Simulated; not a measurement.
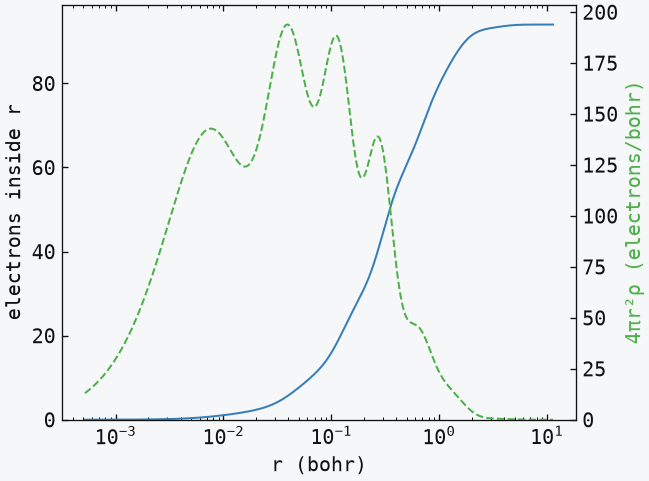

System: Bk³⁺ (Z = 97, 94 electrons), configuration [Rn] 5f7 7p1. All numbers are computed, not measured: scalar-relativistic Kohn-Sham, PBE, spin-unpolarised, spherical densities, point nucleus (the in-house radial solver).

```
Z 97
configuration [Rn] 5f7 7p1
relativity scalar-relativistic
functional pbe,pbe
spin unpolarised
nucleus point
c 137.035999084
```

Launched within a batch that task.json describes:
```bash
python run_ks.py task.json out
```

The plot shows the number of electrons inside radius r (solid) and the radial density 4πr²ρ (dashed).

Q: Describe it and give its main numbers.

Answer: The count levels off at 94 electrons. Half of them lie within 0.321 bohr, 90 % within 1.26 bohr and 99 % within 2.87 bohr. The radial density has minima at 0.0158, 0.0689 and 0.193 bohr, where the count stands at 1.8, 10.7 and 30.3; these part the shells that the density resolves.

Cost: the run behind this took 0.2 s of wall time on one thread of Arm Neoverse V2. The host was shared with other jobs, which can slow a run.
